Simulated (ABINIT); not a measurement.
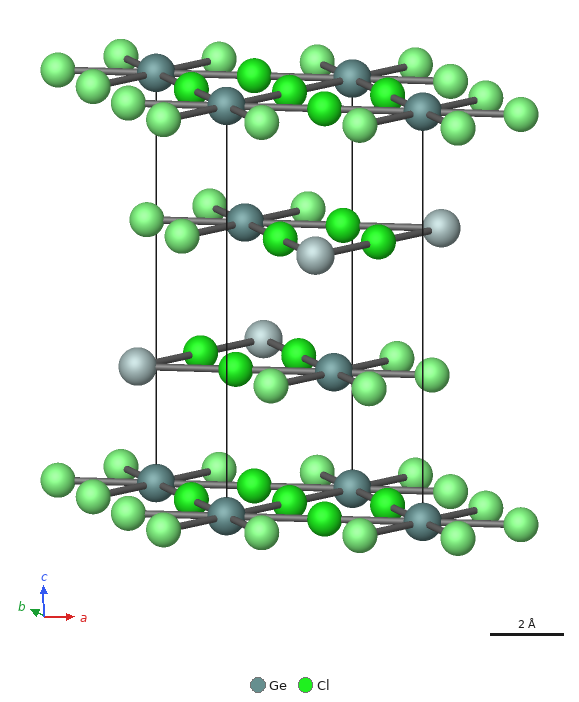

**Figure 1.** The structure (ball-and-stick view of the cell 3 times as large as that of the calculation, set on its symmetry axes, seen slightly off an axis; neighbours outside the cell are drawn fainter). An atom can appear more than once, as a periodic image.

## GeCl$_{3}$: optical-spectrum calculation (part 1 of 2)

- system: GeCl$_{3}$ (4 atoms in the cell)
- method: Kohn-Sham DFT of a periodic cell, PBE, SG15 NC PBE v1.2, no spin polarisation (ABINIT 10.8.3)

The structure was built on a prototype by a generator; it need not be a known phase.

Input file:
```
# Datasets
ndtset 3

# Pseudopotentials
pp_dirpath "./"
pseudos "Ge_ONCV_PBE-1.2.upf, Cl_ONCV_PBE-1.2.upf"

# Structure
structure "poscar:POSCAR"
natom 4

# Plane-wave basis
ecut 22.0

# k points
ngkpt 8 8 8
nshiftk 1
shiftk 0.0 0.0 0.0
istwfk *1

# Exchange and correlation
ixc 11

# Bands and occupations
occopt 3
tsmear 0.05 eV

# SCF cycle
nstep 80

# Output
iomode 3
prteig 0
prtebands 0

# Dataset 1: ground state
nband1 22
tolvrs1 1.0e-12
prtden1 1
prtwf1 0
kptopt1 1

# Dataset 2: empty bands at fixed density
iscf2 -3
getden2 1
nband2 34
nbdbuf2 4
tolwfr2 1.0e-12
nstep2 120
prtden2 0
kptopt2 1

# Dataset 3: wave functions and velocity matrix elements in the full zone
optdriver3 8
wfk_task3 "wfk_optics_fullbz"
getwfk3 2
nband3 30
kptopt3 1
prtevk3 1
inclvkb3 2
```

File POSCAR:
```
GeCl3
1.0
    2.7565458500      1.5914924900      3.8524105600
   -2.7565458500      1.5914924900      3.8524105600
    0.0000000000     -3.1829849700      3.8524105600
Ge Cl
1 3
Direct
    0.0000000000      0.0000000000      0.0000000000  Ge
    0.5000000000      0.5000000000      0.0000000000  Cl
    0.0000000000      0.5000000000      0.5000000000  Cl
    0.5000000000      0.0000000000      0.5000000000  Cl
```

File optic.abi:
```
&FILES
 ddkfile_1 = 'runo_DS3_1_EVK.nc',
 ddkfile_2 = 'runo_DS3_2_EVK.nc',
 ddkfile_3 = 'runo_DS3_3_EVK.nc',
 wfkfile = 'runo_DS3_WFK.nc'
/
&PARAMETERS
 broadening = 0.007350,
 domega = 0.002,
 maxomega = 0.8,
 scissor = 0.000000,
 tolerance = 0.002
/
&COMPUTATIONS
 num_lin_comp = 2,
 lin_comp = 11,33,
 num_nonlin_comp = 0
/
```

Machine: 1 thread of Intel Xeon @ 2.50GHz (Skylake/Cascade Lake), 128 GiB of memory available, shared host.

Command:
```bash
abinit run.abi > log 2>&1
optic optic.abi > optic.log 2>&1
```

Log:
```
.Version 10.8.3 of ABINIT
 DATASET    1 : space group R-3 m (#166); Bravais hR (rhombohedral)
================================================================================
 Values of the parameters that define the memory need for DATASET  1.
     intxc =       0    ionmov =       0      iscf =       7    lmnmax =       6
     lnmax =       6     mgfft =      40  mpssoang =       3    mqgrid =    3001
     natom =       4  nloc_mem =       1    nspden =       1   nspinor =       1
    nsppol =       1      nsym =      12    n1xccc =       0    ntypat =       2
    occopt =       3   xclevel =       2
       mpw =        3391          nfft =       64000          nkpt =          65
================================================================================
================================================================================

 DATASET    2 : space group R-3 m (#166); Bravais hR (rhombohedral)
================================================================================
 Values of the parameters that define the memory need for DATASET  2.
     intxc =       0    ionmov =       0      iscf =      -3    lmnmax =       6
     lnmax =       6     mgfft =      40  mpssoang =       3    mqgrid =    3001
     natom =       4  nloc_mem =       1    nspden =       1   nspinor =       1
    nsppol =       1      nsym =      12    n1xccc =       0    ntypat =       2
    occopt =       3   xclevel =       2
       mpw =        3391          nfft =       64000          nkpt =          65
================================================================================
================================================================================

 DATASET    3 : space group R-3 m (#166); Bravais hR (rhombohedral)
================================================================================
 Values of the parameters that define the memory need for DATASET  3.
     intxc =       0    ionmov =       0      iscf =       7    lmnmax =       6
     lnmax =       6     mgfft =      40  mpssoang =       3    mqgrid =    3001
     natom =       4  nloc_mem =       1    nspden =       1   nspinor =       1
    nsppol =       1      nsym =      12    n1xccc =       0    ntypat =       2
    occopt =       3   xclevel =       2
       mpw =        3391          nfft =       64000          nkpt =          65
================================================================================
================================================================================

--------------------------------------------------------------------------------
------------- Echo of variables that govern the present computation ------------
--------------------------------------------------------------------------------
 -outvars: echo values of preprocessed input variables --------
            acell      1.0000000000E+00  1.0000000000E+00  1.0000000000E+00 Bohr
              amu      7.26100000E+01  3.54527000E+01
             ecut      2.20000000E+01 Hartree
           getden1          0
           getden2          1
           getden3          0
           getwfk1          0
           getwfk2          0
           getwfk3          2
             iscf1          7
             iscf2         -3
             iscf3          7
                       outvar_i_n : Printing only first  50 k-points.
              ixc          11
           jdtset        1    2    3
                       outvar_i_n : Printing only first  50 k-points.
         kptrlatt        8    0    0      0    8    0      0    0    8
          kptrlen      7.55473998E+01
            natom           4
            nband1         22
            nband2         34
            nband3         30
           nbdbuf1          0
           nbdbuf2          4
           nbdbuf3          0
           ndtset           3
            ngfft          40      40      40
             nkpt          65
            nstep1         80
            nstep2        120
            nstep3         80
             nsym          12
           ntypat           2
                       prtocc : prtvol=0, do not print more k-points.
                       prtocc : prtvol=0, do not print more k-points.
                       prtocc : prtvol=0, do not print more k-points.
           occopt           3
        optdriver1          0
        optdriver2          0
        optdriver3          8
           prtden1          1
           prtden2          0
           prtden3          1
        prtebands           0
           prteig           0
           prtevk1          0
           prtevk2          0
           prtevk3          1
            prtwf1          0
            prtwf2          1
            prtwf3          1
            rprim      5.2091167100E+00  3.0074849375E+00  7.2800008830E+00
                      -5.2091167100E+00  3.0074849375E+00  7.2800008830E+00
                       0.0000000000E+00 -6.0149698562E+00  7.2800008830E+00
          spgroup         166
           tolvrs1     1.00000000E-12
           tolvrs2     0.00000000E+00
           tolvrs3     0.00000000E+00
           tolwfr1     0.00000000E+00
           tolwfr2     1.00000000E-12
           tolwfr3     0.00000000E+00
           tsmear      1.83746611E-03 Hartree
            typat      1  2  2  2
         wfk_task1          0
         wfk_task2          0
         wfk_task3          7
                       outvars : Printing only first  50 k-points.
           xangst      0.0000000000E+00  0.0000000000E+00  0.0000000000E+00
                       8.1982855746E-17  1.5914924900E+00  3.8524105600E+00
                      -1.3782729250E+00 -7.9574624000E-01  3.8524105600E+00
                       1.3782729250E+00 -7.9574624000E-01  3.8524105600E+00
            xcart      0.0000000000E+00  0.0000000000E+00  0.0000000000E+00
                       1.5492514438E-16  3.0074849375E+00  7.2800008830E+00
                      -2.6045583550E+00 -1.5037424593E+00  7.2800008830E+00
                       2.6045583550E+00 -1.5037424593E+00  7.2800008830E+00
             xred      0.0000000000E+00  0.0000000000E+00  0.0000000000E+00
                       5.0000000000E-01  5.0000000000E-01  1.3626218232E-17
                      -2.7900524402E-17  5.0000000000E-01  5.0000000000E-01
                       5.0000000000E-01 -2.7900524402E-17  5.0000000000E-01
            znucl       32.00000   17.00000

================================================================================

 chkinp: Checking input parameters for consistency, jdtset=   1.

 chkinp: Checking input parameters for consistency, jdtset=   2.

 chkinp: Checking input parameters for consistency, jdtset=   3.

================================================================================
== DATASET  1 ==================================================================

--- !DatasetInfo
iteration_state: {dtset: 1, }
dimensions: {natom: 4, nkpt: 65, mband: 22, nsppol: 1, nspinor: 1, nspden: 1, mpw: 3391, }
cutoff_energies: {ecut:  22.0, pawecutdg:  -1.0, }
electrons: {nelect:   3.50000000E+01, charge:   0.00000000E+00, occopt:   3.00000000E+00, tsmear:   1.83746611E-03, }
meta: {optdriver: 0, ionmov: 0, optcell: 0, iscf: 7, paral_kgb: 0, }
...

 Exchange-correlation functional for the present dataset will be:
  GGA: Perdew-Burke-Ernzerhof functional - ixc=11
  J.P.Perdew, K.Burke, M.Ernzerhof, PRL 77, 3865 (1996)

 Real(R)+Recip(G) space primitive vectors, cartesian coordinates (Bohr,Bohr^-1):
 R(1)=  5.2091167  3.0074849  7.2800009  G(1)=  0.0959856  0.0554173  0.0457875
 R(2)= -5.2091167  3.0074849  7.2800009  G(2)= -0.0959856  0.0554173  0.0457875
 R(3)=  0.0000000 -6.0149699  7.2800009  G(3)=  0.0000000 -0.1108346  0.0457875
 Unit cell volume ucvol=  6.8430581E+02 bohr^3
 Angles (23,13,12)=  6.69554946E+01  6.69554946E+01  6.69554946E+01 degrees

 getcut: wavevector=  0.0000  0.0000  0.0000  ngfft=  40  40  40
         ecut(hartree)=     22.000   => boxcut(ratio)=   2.00624

--- Pseudopotential description ------------------------------------------------
- pspini: atom type   1  psp file is ./Ge_ONCV_PBE-1.2.upf
  32.00000  14.00000  150105                  znucl, zion, pspdat
12 -101130 2 -1 602                           pspcod,pspxc,lmax,lloc,mmax
     nproj     2     2     2

- pspini: atom type   2  psp file is ./Cl_ONCV_PBE-1.2.upf
  17.00000   7.00000  150415                  znucl, zion, pspdat
12 -101130 1 -1 602                           pspcod,pspxc,lmax,lloc,mmax
     nproj     2     2     0

   1.74247572E+03                                ecore*ucvol(ha*bohr**3)
--------------------------------------------------------------------------------

================================================================================

--- !BeginCycle
iteration_state: {dtset: 1, }
solver: {iscf: 7, nstep: 80, nline: 4, wfoptalg: 0, }
tolerances: {tolvrs: 1.00E-12, }
...

     iter   Etot(hartree)      deltaE(h)  residm     vres2
 ETOT  1  -114.40647734806    -1.144E+02 5.900E-01 4.066E+02
 ETOT  2  -116.01352630006    -1.607E+00 2.758E-02 1.054E+02
 ETOT  3  -116.04323328777    -2.971E-02 1.265E-02 7.742E+00
 ETOT  4  -116.04379528873    -5.620E-04 3.473E-03 4.944E+00
 ETOT  5  -116.04457390305    -7.786E-04 8.288E-04 4.602E-02
 ETOT  6  -116.04457681022    -2.907E-06 2.425E-04 1.324E-02
 ETOT  7  -116.04457765794    -8.477E-07 2.024E-04 1.067E-03
 ETOT  8  -116.04457782226    -1.643E-07 1.130E-04 3.292E-05
 ETOT  9  -116.04457782731    -5.055E-09 1.740E-04 3.100E-06
 ETOT 10  -116.04457782785    -5.423E-10 8.684E-05 2.522E-08
 ETOT 11  -116.04457782786    -3.766E-12 1.258E-04 5.356E-09
 ETOT 12  -116.04457782786    -1.407E-12 5.632E-05 1.523E-10
 ETOT 13  -116.04457782786     1.975E-12 7.927E-05 2.784E-12
 ETOT 14  -116.04457782786    -1.762E-12 9.223E-05 1.005E-13

 At SCF step   14       vres2   =  1.00E-13 < tolvrs=  1.00E-12 =>converged.

 Cartesian components of stress tensor (hartree/bohr^3)
  sigma(1 1)= -2.87484841E-04  sigma(3 2)= -2.97092897E-12
  sigma(2 2)= -2.87484833E-04  sigma(3 1)=  0.00000000E+00
  sigma(3 3)=  3.26384256E-05  sigma(2 1)=  0.00000000E+00

--- !ResultsGS
iteration_state: {dtset: 1, }
comment   : Summary of ground state results
lattice_vectors:
- [  5.2091167,   3.0074849,   7.2800009, ]
- [ -5.2091167,   3.0074849,   7.2800009, ]
- [  0.0000000,  -6.0149699,   7.2800009, ]
lattice_lengths: [   9.44342,    9.44342,    9.44342, ]
lattice_angles: [ 66.955,  66.955,  66.955, ] # degrees, (23, 13, 12)
lattice_volume:   6.8430581E+02
convergence: {deltae: -1.762E-12, res2:  1.005E-13, residm:  9.223E-05, diffor: null, }
etotal    :  -1.16044578E+02
entropy   :   0.00000000E+00
fermie    :   1.02399812E-01
cartesian_stress_tensor: # hartree/bohr^3
- [ -2.87484841E-04,   0.00000000E+00,   0.00000000E+00, ]
- [  0.00000000E+00,  -2.87484833E-04,  -2.97092897E-12, ]
- [  0.00000000E+00,  -2.97092897E-12,   3.26384256E-05, ]
pressure_GPa:   5.3186E+00
xred      :
- [  0.0000E+00,   0.0000E+00,   0.0000E+00, Ge]
- [  5.0000E-01,   5.0000E-01,   1.3626E-17, Cl]
- [ -2.7901E-17,   5.0000E-01,   5.0000E-01, Cl]
- [  5.0000E-01,  -2.7901E-17,   5.0000E-01, Cl]
cartesian_forces: # hartree/bohr
- [ -0.00000000E+00,  -0.00000000E+00,  -0.00000000E+00, ]
- [ -0.00000000E+00,  -0.00000000E+00,  -0.00000000E+00, ]
- [ -0.00000000E+00,  -0.00000000E+00,  -0.00000000E+00, ]
- [ -0.00000000E+00,  -0.00000000E+00,  -0.00000000E+00, ]
force_length_stats: {min:   0.00000000E+00, max:   0.00000000E+00, mean:   0.00000000E+00, }
...

 Integrated electronic density in atomic spheres:
```

The ABINIT run behind this (4 atoms in its input) took 9.8 min of wall time on one thread of Intel Xeon Platinum 8259CL (Skylake/Cascade Lake). The machine was shared with other jobs, which can slow a run.
